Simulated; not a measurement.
# Ho (P6_3/mmc): lattice thermal conductivity, part 2 of 4

How well does the lattice of Ho conduct heat?

DFT PBE, scalar-relativistic, plane waves, norm-conserving pseudopotentials, 4f in core.

So far. Step 2 (A first coarse run): The start is under 0.093 GPa at this level and looks like a metal on this mesh. Step 4 (Tight relaxation): The residual pressure is 0.0021 GPa, small enough for phonons. The relaxed cell has a = 3.588, c = 5.567 Å (conventional setting).

## Step 6: A first look at the harmonic spectrum

Third-order constants cost many supercell runs, so a linear-response run first checks that the crystal is harmonically stable.

input.yaml reads:

```yaml
crystal:
  lattice:
    - [3.5881644755, 0.0, 0.0]
    - [-1.7940822377, 3.1074415887, 0.0]
    - [0.0, 0.0, 5.5674638817]
  atoms:
    - { symbol: Ho, position: [0.3333333333, 0.6666666667, 0.25] }
    - { symbol: Ho, position: [0.6666666667, 0.3333333333, 0.75] }
kpoints:
  mp_grid: { grid: [12, 12, 8] }
hamiltonian:
  xc: pbe
  pseudopotentials:
    kind: nc
    paw: { Ho: "pseudopotentials/pbe/nc/lanthanide_3plus/Ho.nc.paw" }
scf:
  occupations: { method: methfessel_paxton, width: 0.2 }
  lower_state_search: "off"
output:
  eigenvalues: true
phonons:
  method: dfpt
  qmesh: [3, 3, 2]
  temperatures: { t_max: 1000, t_step: 50 }
  qpath:
    path:
      - [[0.0, 0.0, 0.0], [0.5, 0.0, 0.0], [0.33333333, 0.33333333, 0.0], [0.0, 0.0, 0.0], [0.0, 0.0, 0.5], [0.5, 0.0, 0.5], [0.33333333, 0.33333333, 0.5], [0.0, 0.0, 0.5]]
      - [[0.5, 0.0, 0.5], [0.5, 0.0, 0.0]]
      - [[0.33333333, 0.33333333, 0.0], [0.33333333, 0.33333333, 0.5]]
    npoints: 10
```

Command:

```
dft run input.yaml --threads 18 --pin off --max-ram 92160MiB --backend cuda --events-out ev --progress --plain --runs-dir out --max-vram 78GiB
```

Numbers of over 12 decimals in the logs are rounded to 6 here.

Output:

```text
[...]
GPU FFT provider: cuFFT
GPU libraries: cuBLAS 13.8.1, cuFFT 12.4.0, cuSOLVER 12.3.2
[...]
Crystal: 2 atoms, lattice volume = 62.077 Å³
Basis set: ecut = 680.284656 eV, 2489 PW (Γ), exchange–correlation on 64×64×96 points (8 copies of the dense FFT grid, shifted against one another)
Bands: 15, of which v1, the nominal top of the filled ones, is band 11 counted from 1 (10 counted from 0)
Symmetry: 24 space group operations
k-points: 95 of 1152
[...]
GPU buffer pool allocated for 49152 grid points (all kernels)
[...]
SCF iter   1: F=—  HF=-2402.792215 eV  |F-HF|=—  |Δ(HF+E_count)|=         —  Δρ=1.27e-2  dr2=1.47e-1  ethr=3.10e-3  ⟨swp⟩=5.1  Hψ=6437  notcnv=0
[...]
SCF iter   9: F=-2402.760603 eV  HF=-2402.760603 eV  |F-HF|=4.55e-13  |Δ(HF+E_count)|=  3.64e-12  S|Δr|=    0.00e0  Δρ=5.34e-8  dr2=1.01e-12  ethr=1.00e-12  ⟨swp⟩=8.8  Hψ=11978  notcnv=0
SCF 1 converged in 9 iterations: F = -2402.760603 eV  dr2 = 1.01e-12
[...]
NSCF: frozen V_eff on 95 k-points, pencils in batches of 32, up to order 60
[...]
NSCF: frozen V_eff on 95 k-points
[...]
DFPT response loops at q = (0, 0, 0) (fractional): preconditioner auto → Kerker (q_TF=auto, 2.295 Å⁻¹) (partly filled bands, converged f_vac=0.000); β = 1.00, the filter's whole step (`scf.mixing.beta` (0.50) is not read by the response loops under this deck's `scf.mixing.preconditioner`; to damp them name `kerker` or `kerker_dos`, under which they read `scf.mixing.beta`, and type it under 1.00, their step now; both keys bind the ground state too); Anderson in place of MSR1; while a model of the screening serves, it and β = 1 on shorter waves in the place of filter and β
[...]
SCF converged after 9 iterations
[...]
Free energy (F): -2402.760603 eV
[...]
Internal energy: -2402.759955 eV  (E = F + TS)
E sigma→0 (E₀):  -2402.760441 eV
Entropy (-TS):   -0.000648 eV (-0.324 meV/atom)
Fermi energy:    10.234208 eV
[...]
--- Band table (eV; the first three rows and the last of 95) ---
  k-point 0: bands = [... 7 lower, -13.3866, 4.9422, 8.0461, 11.4323, 12.1104, 12.1104, 12.5772, 12.8425]
  k-point 1: bands = [... 7 lower, -13.4153, 5.0599, 7.9739, 11.2977, 12.0345, 12.0345, 12.4587, 12.7315]
  k-point 2: bands = [... 7 lower, -13.4534, 5.4006, 7.7110, 11.0833, 11.9277, 11.9277, 12.1385, 12.4768]
  k-point 94: bands = [... 7 lower, -13.5058, 9.6608, 9.6608, 9.8230, 9.8230, 10.7566, 10.7566, 13.3115]
--- Phonons (Γ-DFPT): 2 representative perturbations + reference (Σ response iterations 5) ---
  ASR residual: 1.836e-5 → 0.000e0 eV/Å²; symmetrization residual: 1.521e-10 eV/Å²
  ASR residual per site (eV/Å²): 1.84e-5 1.84e-5
  Γ frequencies (cm⁻¹): 0.00 0.00 0.00 69.22 69.22 113.65
--- Phonons (arbitrary-q DFPT): 6 irreducible q on the 3×3×2 mesh ---
  q = [0.0000, 0.0000, 0.0000] (star 1, of the zone-centre solve; hermiticity 3.88e-11, symmetrization 1.94e-11): 0.00 0.00 0.00 69.22 69.22 113.65
  q = [0.0000, 0.0000, -0.5000] (star 1, 2 solved perturbations in 275 linear systems a pass and spin channel, the states on 95 of 1152 k-point pairs; hermiticity 1.17e-9, symmetrization 5.85e-10): 47.73 47.73 47.73 47.73 83.47 83.47
[...]
sum rule: each row above includes the acoustic sum rule's correction from the zone centre's row sums; it moved no ω² by more than (0.17 cm⁻¹)²
  mesh force constants: q→R imaginary residual 0.00e0; ASR residual 1.836e-5 → 0.000e0 eV/Å²; symmetrization residual 3.109e-15 eV/Å²
  interpolated dispersion: 93 rows × 6 modes
  density of states and harmonic sums: on the 21×21×12 q-mesh, interpolated from the force constants of a 3×3×2 supercell (no non-analytic term)
  largest difference from the sums on the solved wave vectors: F 4.76e-2 eV, S 6.19e-5 and C_V 1.43e-5 eV/K
  zero-point energy: 0.028713 eV/cell   skipped modes (ω ≤ 0): 3   left out of the sums: 9.45e-5 of the cell's modes: C_V's classical limit lies that fraction below 3 k_B per atom; for a crystal, a wire or a layer, F and S can be off by more, and a phonons.interpolated_qmesh denser along its periods is the remedy for the sampling
```

Wall time 5.8 s (1 × NVIDIA GB200 with 18 threads of Arm Neoverse V2, shared host); peak memory 2.2 GiB.

This step gave:

```yaml
gamma_frequencies: 0, 0, 0, 69.22, 69.22, 113.7 cm⁻¹ (negative: imaginary)
lowest_frequency_on_the_path: 0 cm⁻¹
zero_point_energy: 0.02871 eV/cell
point_group: 6/mmm
highest_frequency: 114.4 cm⁻¹
debye_temperature_from_the_second_moment: 149 K
```

No LO-TO term. The phonon branches at the labelled points (cm⁻¹):

```
    point  branch 1  branch 2  branch 3  branch 4  branch 5  branch 6
        Γ         0         0         0        69        69       114
        M        58        63        95        97        98       106
        K        79        79        83        83        94       104
        Γ         0         0         0        69        69       114
        A        48        48        48        48        84        84
        L        63        63        72        72       106       106
        H        46        46        94        94        98        98
        A        48        48        48        48        84        84
jump to L        63        63        72        72       106       106
        M        58        63        95        97        98       106
jump to K        79        79        83        83        94       104
        H        46        46        94        94        98        98
```

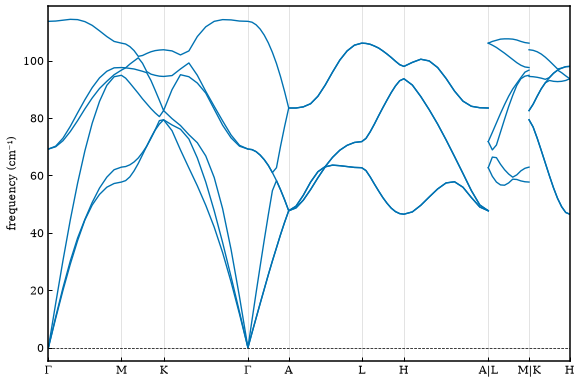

Phonon branches along the path.

The phonon density of states has structure finer than the step of the table below, so its rows give means over 5 cm⁻¹, whole bins alone (the curve runs from 0.5 to 114 cm⁻¹). Peaks (cm⁻¹: height): 57.5: 0.0958, 81.5: 0.102, 98.5: 0.142, 102.5: 0.127.

Tetrahedra on 21 21 12, mean over bins of 1 cm⁻¹. The phonon density of states by wavenumber; means over each step:

```
wavenumber (cm⁻¹)  phonon density of states (1/cm⁻¹/cell)
                5                                  1.1e-4
               10                                  5.5e-4
               15                                 0.00150
               20                                 0.00294
               25                                 0.00487
               30                                 0.00770
               35                                  0.0118
               40                                  0.0180
               45                                  0.0314
               50                                  0.0863
               55                                  0.0932
               60                                  0.0869
               65                                  0.0759
               70                                  0.0737
               75                                  0.0841
               80                                  0.0945
               85                                  0.0866
               90                                  0.0880
               95                                  0.0927
              100                                   0.110
              105                                   0.102
              110                                  0.0369
```

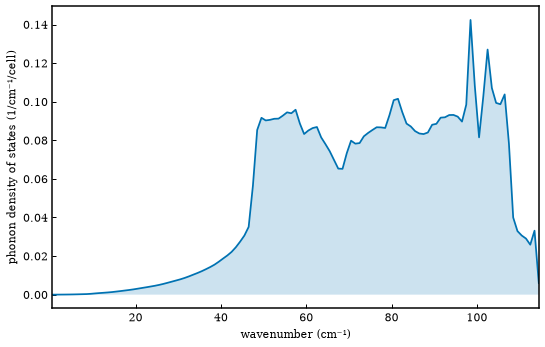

Phonon density of states against wavenumber.

Lowest modes at the softest wavevector of the mesh; phase exp(i q.(R + tau)). Modes at q = (-0.333, -0.333, 0.500):

```
mode  frequency (cm⁻¹)
   1              46.5
   2              46.5
   3              93.7
   4              93.7
   5              98.0
   6              98.0
```

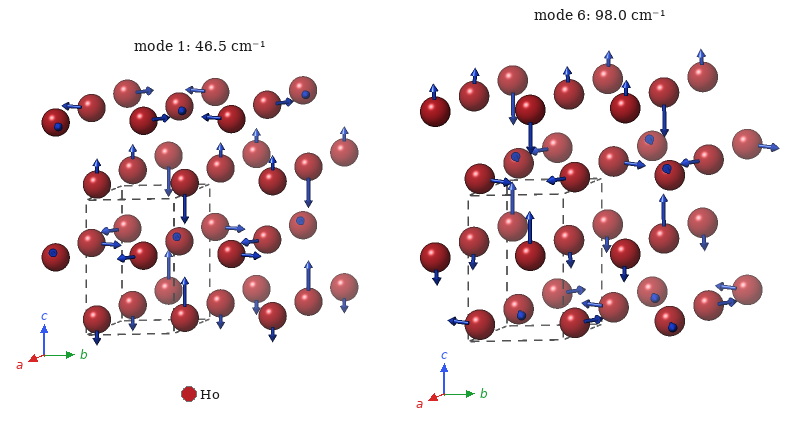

Displacement patterns of modes 1 and 6 at q = (-0.333, -0.333, 0.500); arrows are exaggerated. 3×3×2 cells are drawn.

Harmonic. Thermo, by row:

```
T (K)  F_vib (meV/atom)  S (J/mol-atom/K)  C_V (J/mol-atom/K)
    0             14.36                 0                   0
   50             12.48             10.84               16.72
  100              3.02             24.71                22.4
  150            -12.36              34.1               23.76
  200             -31.9             41.01               24.27
  250            -54.62             46.46               24.51
  300            -79.89             50.94               24.64
  350            -107.3             54.74               24.72
  400            -136.5             58.05               24.77
  450            -167.4             60.97               24.81
  500            -199.7             63.58               24.83
  550            -233.2             65.95               24.85
  600              -268             68.11               24.86
  650            -303.8              70.1               24.88
  700            -340.6             71.95               24.89
  750            -378.4             73.66               24.89
  800            -416.9             75.27                24.9
  850            -456.4             76.78                24.9
  900            -496.5              78.2               24.91
  950            -537.4             79.55               24.91
 1000              -579             80.83               24.91
```

No mode is imaginary beyond numerical noise at the solved wavevectors.

[end of part 2 of 4]

[Logs are printed without paths, hosts, clocks, repeated set-up lines and the standing remarks that a program may print on its own settings, such as how far it seeks lower states.]

[Hosts, paths, dates, database ids (printed as entryN), source tags and the programs' standing remarks are cut or masked in the printed files.]

[A step with changed settings may run another functional than the one named; its input shows which.]
